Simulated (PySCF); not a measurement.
Property calculation of SiNH₄

System: SiNH₄, multiplicity 2, SMILES [NH][SiH3].
Method: MP2/pob-TZVP, UHF, sfX2C (PySCF 2.14.0).

The geometry comes from this level: PBE0-D4/def2-TZVP.

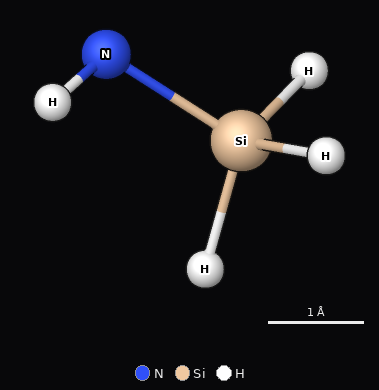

The structure (ball-and-stick view, seen at a tilt).

## The input (run.py)
```python
from pyscf import gto, mp

system = gto.M(
    atom='''
N    0.592100  -0.835200   0.909500
Si  -0.203700   0.347600  -0.110000
H    0.922800  -1.640700   0.372700
H   -1.310600  -0.282300  -0.885500
H    0.789500   0.911800  -1.068900
H   -0.748100   1.434800   0.736200
''',
    max_memory=1860,
    verbose=4,
    basis='pob-tzvp',
    spin=1,
)

mf = system.UHF()
mf = mf.x2c()
mf.max_cycle = 100
mf = mf.newton()
mf.kernel()

pt = mp.MP2(mf).run()
e_final = pt.e_tot
print(f'total energy: {e_final:.8f} hartree')
mf.analyze()
quad = mf.quad_moment()
dm_corr = pt.make_rdm1(ao_repr=True)
dip_corr = mf.dip_moment(system, dm_corr)
```

Hardware: 1 thread of Arm Neoverse V2, 24 GiB of memory available, shared host.

Launch command:
```bash
OMP_NUM_THREADS=1 python run.py
```

## Log
```
PySCF version 2.14.0

[INPUT] num. atoms = 6
[INPUT] num. electrons = 25
[INPUT] charge = 0
[INPUT] spin (= nelec alpha-beta = 2S) = 1
[INPUT] symmetry False subgroup None
[INPUT] Mole.unit = angstrom
[INPUT] Symbol           X                Y                Z      unit          X                Y                Z       unit  Magmom
[INPUT]  1 N      0.592100000000  -0.835200000000   0.909500000000 AA    1.118906838355  -1.578299259237   1.718705910292 Bohr   0.0
[INPUT]  2 Si    -0.203700000000   0.347600000000  -0.110000000000 AA   -0.384937211574   0.656868800899  -0.207869873702 Bohr   0.0
[INPUT]  3 H      0.922800000000  -1.640700000000   0.372700000000 AA    1.743839267749  -3.100473652574   0.704300926625 Bohr   0.0
[INPUT]  4 H     -1.310600000000  -0.282300000000  -0.885500000000 AA   -2.476675058855  -0.533469684965  -1.673352483302 Bohr   0.0
[INPUT]  5 H      0.789500000000   0.911800000000  -1.068900000000 AA    1.491938775344   1.723052280378  -2.019928254548 Bohr   0.0
[INPUT]  6 H     -0.748100000000   1.434800000000   0.736200000000 AA   -1.413704113787   2.711379043526   1.391216372905 Bohr   0.0

nuclear repulsion = 56.6744251402679
number of shells = 34
number of NR pGTOs = 108
number of NR cGTOs = 64
basis = pob-tzvp
ecp = {}

******** <class 'pyscf.soscf.newton_ah.SecondOrdersfX2C1eUHF'> ********
method = SecondOrdersfX2C1eUHF
initial guess = minao
damping factor = 0
level_shift factor = 0
DIIS = <class 'pyscf.scf.diis.CDIIS'>
diis_start_cycle = 1
diis_space = 8
diis_damp = 0
SCF conv_tol = 1e-09
SCF conv_tol_grad = None
SCF max_cycles = 100
direct_scf = True
direct_scf_tol = 1e-13
number electrons alpha = 13  beta = 12

******** <class 'pyscf.x2c.sfx2c1e.SpinFreeX2CHelper'> ********
approx = 1e
xuncontract = 1
******** <class 'pyscf.x2c.sfx2c1e.sfX2C1eUHF'> Newton solver flags ********
SCF tol = 1e-09
conv_tol_grad = None
max. SCF cycles = 100
direct_scf = True
direct_scf_tol = 1e-13
max_cycle_inner = 12
max_stepsize = 0.05
ah_start_tol = 1e+09
ah_level_shift = 0
ah_conv_tol = 1e-12
ah_lindep = 1e-14
ah_start_cycle = 1
ah_max_cycle = 40
ah_grad_trust_region = 2.5
kf_interval = 4
kf_trust_region = 5
canonicalization = True
Set conv_tol_grad to 3.16228e-05
  alpha nocc = 13  HOMO = -0.246855586070307  LUMO = 0.112200392312182
  beta  nocc = 12  HOMO = -0.307925595447262  LUMO = -0.246855586070307

WARN: HOMO -0.246855586070307 >= LUMO -0.246855586070307

Initial guess E= -346.183202150634  |g|= 0.213568
macro= 0  E= -346.239885193881  delta_E= -0.056683  |g|= 0.1023  3 KF 12 JK
macro= 1  E= -346.240143019917  delta_E= -0.000257826  |g|= 7.77368e-05  3 KF 14 JK
macro= 2  E= -346.240143019917  delta_E= -2.27374e-13  |g|= 7.21318e-06  1 KF 2 JK
Canonicalize SCF orbitals
macro X = 3  E=-346.240143019917  |g|= 7.21318e-06  total 8 KF 32 JK
converged SCF energy = -346.240143019917  <S^2> = 0.7586756  2S+1 = 2.0086569

******** <class 'pyscf.mp.ump2.UMP2'> ********
nocc = (np.int64(13), np.int64(12)), nmo = (64, 64)
E(UMP2) = -346.583350045674  E_corr = -0.343207025757039
E(SCS-UMP2) = -346.588731456175  E_corr = -0.348588436257781
E_corr(same-spin) = -0.0729923015199988
E_corr(oppo-spin) = -0.27021472423704
total energy: -346.58335005 hartree
**** SCF Summaries ****
Total Energy =                        -346.240143019916786
Nuclear Repulsion Energy =              56.674425140267900
One-electron Energy =                 -590.711829428088777
Two-electron Energy =                  187.797261267904076
Two-electron Coulomb Energy =          216.241833499006589
DFT Exchange-Correlation Energy =      -28.444572231102512
HOMO-LUMO gap [eV] =                     0.000000000000000
**** MO energy ****
                             alpha | beta                alpha | beta
MO #1   energy= -68.9493690440331  | -68.95005572858    occ= 1 | 1
MO #2   energy= -15.5901131217592  | -15.5601590757121  occ= 1 | 1
MO #3   energy= -6.17323226239703  | -6.17417115402328  occ= 1 | 1
MO #4   energy= -4.25522490138317  | -4.25668420465379  occ= 1 | 1
MO #5   energy= -4.25514778654917  | -4.25607071635395  occ= 1 | 1
MO #6   energy= -4.25489333683428  | -4.25560724298008  occ= 1 | 1
MO #7   energy= -1.15590144802509  | -1.0364470364818   occ= 1 | 1
MO #8   energy= -0.728892162381291 | -0.71953104688597  occ= 1 | 1
MO #9   energy= -0.601029291206633 | -0.571974516994207 occ= 1 | 1
MO #10  energy= -0.550046943471095 | -0.493981155580388 occ= 1 | 1
MO #11  energy= -0.504970057905575 | -0.486981415019809 occ= 1 | 1
MO #12  energy= -0.461313074215706 | -0.421092051524948 occ= 1 | 1
MO #13  energy= -0.454418117328834 | 0.0746227005210671 occ= 1 | 0
MO #14  energy= 0.170841988978557  | 0.177739297863009  occ= 0 | 0
MO #15  energy= 0.219578781260647  | 0.219685439402296  occ= 0 | 0
MO #16  energy= 0.224049133457729  | 0.250988159821037  occ= 0 | 0
MO #17  energy= 0.270579630145232  | 0.278536243748649  occ= 0 | 0
MO #18  energy= 0.294676927305751  | 0.301107786960321  occ= 0 | 0
MO #19  energy= 0.476390144581684  | 0.487825359857976  occ= 0 | 0
MO #20  energy= 0.482948453998924  | 0.512179893985925  occ= 0 | 0
MO #21  energy= 0.500125287475812  | 0.570715730003249  occ= 0 | 0
MO #22  energy= 0.58432848933036   | 0.586159740829817  occ= 0 | 0
MO #23  energy= 0.584831640815625  | 0.602553373474165  occ= 0 | 0
MO #24  energy= 0.613361124894166  | 0.620360226397663  occ= 0 | 0
MO #25  energy= 0.72241616113152   | 0.733770444895229  occ= 0 | 0
MO #26  energy= 0.730930226652216  | 0.760436581221482  occ= 0 | 0
MO #27  energy= 0.840099737665393  | 0.862474042292678  occ= 0 | 0
MO #28  energy= 0.904537798231181  | 0.918876561848337  occ= 0 | 0
MO #29  energy= 0.912756243260134  | 0.961915219917505  occ= 0 | 0
MO #30  energy= 0.992171585693108  | 0.991532113271486  occ= 0 | 0
MO #31  energy= 0.994951303378245  | 0.998107903887128  occ= 0 | 0
MO #32  energy= 1.06132193297246   | 1.07935927594899   occ= 0 | 0
MO #33  energy= 1.18364217387907   | 1.19411725051421   occ= 0 | 0
MO #34  energy= 1.18499868141901   | 1.19562631716818   occ= 0 | 0
MO #35  energy= 1.23901046955474   | 1.25279463712968   occ= 0 | 0
MO #36  energy= 1.30413577377206   | 1.32269412743966   occ= 0 | 0
MO #37  energy= 1.30868359921599   | 1.33634026980937   occ= 0 | 0
MO #38  energy= 1.45636802240682   | 1.47119645363899   occ= 0 | 0
MO #39  energy= 1.62965370737718   | 1.63207380551695   occ= 0 | 0
MO #40  energy= 1.77933308648622   | 1.78222547175541   occ= 0 | 0
MO #41  energy= 1.78908987349007   | 1.79914392995193   occ= 0 | 0
MO #42  energy= 1.85098635999535   | 1.86908480667473   occ= 0 | 0
MO #43  energy= 1.9224292432356    | 1.92573661229453   occ= 0 | 0
MO #44  energy= 1.94654979153475   | 1.94945428454567   occ= 0 | 0
MO #45  energy= 1.96407478423582   | 1.96767193986935   occ= 0 | 0
MO #46  energy= 2.11130075623838   | 2.13626954753053   occ= 0 | 0
MO #47  energy= 2.18011276457573   | 2.18427958299187   occ= 0 | 0
MO #48  energy= 2.25024643454116   | 2.25182281609674   occ= 0 | 0
MO #49  energy= 2.30782398392352   | 2.30990585173872   occ= 0 | 0
MO #50  energy= 2.32380017078484   | 2.42574462738355   occ= 0 | 0
MO #51  energy= 2.44251127538352   | 2.46093816329153   occ= 0 | 0
MO #52  energy= 2.5129016122066    | 2.51622852460788   occ= 0 | 0
MO #53  energy= 2.52577838731681   | 2.52673858602652   occ= 0 | 0
MO #54  energy= 2.72425211488228   | 2.74062621254668   occ= 0 | 0
MO #55  energy= 2.90279167944434   | 2.91862207417459   occ= 0 | 0
MO #56  energy= 3.48806321626122   | 3.49163141820362   occ= 0 | 0
MO #57  energy= 3.4914949975362    | 3.49511403887725   occ= 0 | 0
MO #58  energy= 3.49978741911731   | 3.49965172031121   occ= 0 | 0
MO #59  energy= 3.66438044878271   | 3.66455936636176   occ= 0 | 0
MO #60  energy= 6.13957614501459   | 6.13932132018613   occ= 0 | 0
MO #61  energy= 6.16911356197005   | 6.16878026021161   occ= 0 | 0
MO #62  energy= 6.34494915419337   | 6.34562972786766   occ= 0 | 0
MO #63  energy= 18.0222085819232   | 18.0217816332924   occ= 0 | 0
MO #64  energy= 31.2577906772684   | 31.278642805144    occ= 0 | 0

To work with the spin densities directly, `use mulliken_meta_spin()` only printing them here.

 ** Mulliken spin pop alpha/beta on meta-lowdin orthogonal AOs **
 ** Mulliken Spin Density (per AO)  **
spin_pop of  0 N 1s       -0.00000
spin_pop of  0 N 2s        0.03959
spin_pop of  0 N 3s       -0.00034
spin_pop of  0 N 4s       -0.00006
spin_pop of  0 N 2px       0.73023
spin_pop of  0 N 2py       0.23063
spin_pop of  0 N 2pz       0.04056
spin_pop of  0 N 3px       0.00481
spin_pop of  0 N 3py       0.00129
spin_pop of  0 N 3pz      -0.00461
spin_pop of  0 N 4px       0.00027
spin_pop of  0 N 4py       0.00018
spin_pop of  0 N 4pz       0.00009
spin_pop of  0 N 3dxy     -0.00147
spin_pop of  0 N 3dyz      0.00121
spin_pop of  0 N 3dz^2     0.00105
spin_pop of  0 N 3dxz      0.00166
spin_pop of  0 N 3dx2-y2   -0.00028
spin_pop of  1 Si 1s        0.00000
spin_pop of  1 Si 2s       -0.00000
spin_pop of  1 Si 3s       -0.01219
spin_pop of  1 Si 4s       -0.00008
spin_pop of  1 Si 5s       -0.00004
spin_pop of  1 Si 2px      -0.00000
spin_pop of  1 Si 2py      -0.00000
spin_pop of  1 Si 2pz      -0.00000
spin_pop of  1 Si 3px      -0.01694
spin_pop of  1 Si 3py      -0.01681
spin_pop of  1 Si 3pz      -0.01280
spin_pop of  1 Si 4px       0.00024
spin_pop of  1 Si 4py      -0.00007
spin_pop of  1 Si 4pz      -0.00022
spin_pop of  1 Si 5px       0.00013
spin_pop of  1 Si 5py      -0.00007
spin_pop of  1 Si 5pz      -0.00016
spin_pop of  1 Si 3dxy      0.00014
spin_pop of  1 Si 3dyz      0.00050
spin_pop of  1 Si 3dz^2    -0.00022
spin_pop of  1 Si 3dxz      0.00100
spin_pop of  1 Si 3dx2-y2    0.00134
spin_pop of  2 H 1s       -0.04242
spin_pop of  2 H 2s       -0.00074
spin_pop of  2 H 3s        0.00007
spin_pop of  2 H 2px       0.00044
spin_pop of  2 H 2py       0.00010
spin_pop of  2 H 2pz      -0.00027
spin_pop of  3 H 1s        0.02419
spin_pop of  3 H 2s        0.00004
spin_pop of  3 H 3s        0.00018
spin_pop of  3 H 2px       0.00005
spin_pop of  3 H 2py       0.00013
spin_pop of  3 H 2pz       0.00002
spin_pop of  4 H 1s        0.03162
spin_pop of  4 H 2s        0.00008
spin_pop of  4 H 3s        0.00026
spin_pop of  4 H 2px       0.00024
spin_pop of  4 H 2py      -0.00003
spin_pop of  4 H 2pz       0.00002
spin_pop of  5 H 1s       -0.00245
spin_pop of  5 H 2s       -0.00004
spin_pop of  5 H 3s       -0.00005
spin_pop of  5 H 2px       0.00003
spin_pop of  5 H 2py       0.00002
spin_pop of  5 H 2pz      -0.00003
 ** Mulliken Spin Density (per atom)  **
spin density of  0 N =      1.04480
spin density of  1 Si =     -0.05625
spin density of  2 H =     -0.04281
spin density of  3 H =      0.02460
spin density of  4 H =      0.03219
spin density of  5 H =     -0.00252
 ** Mulliken pop alpha/beta on meta-lowdin orthogonal AOs **
 ** Mulliken pop       alpha | beta **
pop of  0 N 1s        0.99999 | 0.99999
pop of  0 N 2s        0.80490 | 0.76531
pop of  0 N 3s        0.00095 | 0.00129
pop of  0 N 4s        0.00015 | 0.00021
pop of  0 N 2px       0.89576 | 0.16553
pop of  0 N 2py       0.72849 | 0.49786
pop of  0 N 2pz       0.84707 | 0.80651
pop of  0 N 3px       0.00564 | 0.00083
pop of  0 N 3py       0.00184 | 0.00055
pop of  0 N 3pz       0.00775 | 0.01236
pop of  0 N 4px       0.00064 | 0.00038
pop of  0 N 4py       0.00113 | 0.00096
pop of  0 N 4pz       0.00074 | 0.00064
pop of  0 N 3dxy      0.00059 | 0.00206
pop of  0 N 3dyz      0.00377 | 0.00255
pop of  0 N 3dz^2     0.00340 | 0.00235
pop of  0 N 3dxz      0.00302 | 0.00136
pop of  0 N 3dx2-y2    0.00043 | 0.00071
pop of  1 Si 1s        0.99999 | 0.99999
pop of  1 Si 2s        0.99995 | 0.99995
pop of  1 Si 3s        0.48360 | 0.49579
pop of  1 Si 4s        0.00153 | 0.00161
pop of  1 Si 5s        0.00051 | 0.00055
pop of  1 Si 2px       0.99995 | 0.99995
pop of  1 Si 2py       0.99995 | 0.99995
pop of  1 Si 2pz       0.99995 | 0.99995
pop of  1 Si 3px       0.35812 | 0.37506
pop of  1 Si 3py       0.32613 | 0.34294
pop of  1 Si 3pz       0.33779 | 0.35059
pop of  1 Si 4px       0.00176 | 0.00152
pop of  1 Si 4py       0.00168 | 0.00175
pop of  1 Si 4pz       0.00230 | 0.00252
pop of  1 Si 5px       0.00161 | 0.00148
pop of  1 Si 5py       0.00152 | 0.00159
pop of  1 Si 5pz       0.00192 | 0.00208
pop of  1 Si 3dxy      0.00486 | 0.00471
pop of  1 Si 3dyz      0.00593 | 0.00543
pop of  1 Si 3dz^2     0.00124 | 0.00147
pop of  1 Si 3dxz      0.00658 | 0.00558
pop of  1 Si 3dx2-y2    0.00322 | 0.00188
pop of  2 H 1s        0.36074 | 0.40316
pop of  2 H 2s        0.00298 | 0.00372
pop of  2 H 3s        0.00217 | 0.00210
pop of  2 H 2px       0.00069 | 0.00025
pop of  2 H 2py       0.00104 | 0.00094
pop of  2 H 2pz       0.00065 | 0.00092
pop of  3 H 1s        0.59546 | 0.57127
pop of  3 H 2s        0.00119 | 0.00115
pop of  3 H 3s        0.00060 | 0.00042
pop of  3 H 2px       0.00176 | 0.00171
pop of  3 H 2py       0.00067 | 0.00054
pop of  3 H 2pz       0.00082 | 0.00080
pop of  4 H 1s        0.59762 | 0.56600
pop of  4 H 2s        0.00123 | 0.00115
pop of  4 H 3s        0.00060 | 0.00034
pop of  4 H 2px       0.00156 | 0.00132
pop of  4 H 2py       0.00044 | 0.00047
pop of  4 H 2pz       0.00123 | 0.00121
pop of  5 H 1s        0.57730 | 0.57975
pop of  5 H 2s        0.00147 | 0.00152
pop of  5 H 3s        0.00027 | 0.00032
pop of  5 H 2px       0.00043 | 0.00040
pop of  5 H 2py       0.00165 | 0.00163
pop of  5 H 2pz       0.00108 | 0.00111
In total            13.00000 | 12.00000
 ** Mulliken atomic charges   ( Nelec_alpha | Nelec_beta ) **
charge of  0N =     -0.56770  (     4.30625      3.26145 )
charge of  1Si =      0.86358  (     6.54008      6.59634 )
charge of  2H =      0.22063  (     0.36828      0.41109 )
charge of  3H =     -0.17640  (     0.60050      0.57590 )
charge of  4H =     -0.17318  (     0.60268      0.57049 )
charge of  5H =     -0.16693  (     0.58220      0.58473 )
Dipole moment(X, Y, Z, Debye): -0.02503, -0.47283, -1.36588
Traceless quadrupole moment (Debye*A):

Dipole moment(X, Y, Z, Debye): -0.02431, -0.46671, -1.35139
```

## Summary

- outcome: converged
- total energy: −346.583350 hartree
- SCF energy: −346.240143 hartree
- correlation energy: −0.343207 hartree
- basis functions: 64
- ⟨S²⟩: 0.759
- wall time: 1.6 s
- peak memory: 0.15 GiB

Also noted for this run: the logged alpha LUMO, the gap or both are in doubt.
